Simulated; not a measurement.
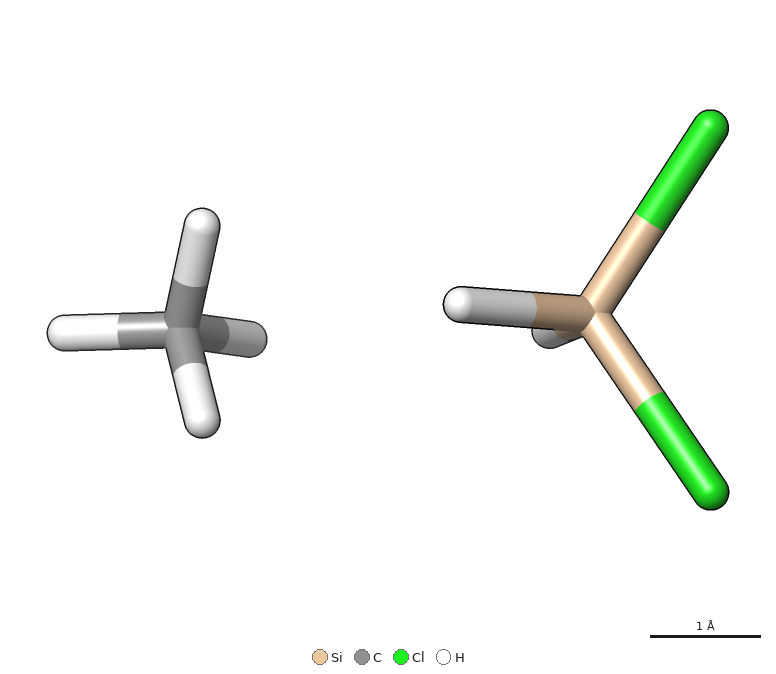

Rendered structure (stick style). Every bond is drawn as one stick, whatever its order.

The geometry was computed by an optimisation with PBE0-D4/def2-TZVP. No frequency run is at hand to confirm it as a minimum.

What does the picture show?

The species is CH6Cl2Si. Judged by distances it falls into 2 fragments: Cl2H2Si, CH4. This geometry has Cs symmetry. Coordination: 1 Si tetrahedral; 1 C tetrahedral.

Time and hardware: the PBE0-D4/def2-TZVP run behind this (10 atoms in its input) needed 23 s on 4 threads of AMD EPYC 9R45. The host was shared, so the time is rough. The program was a development build.
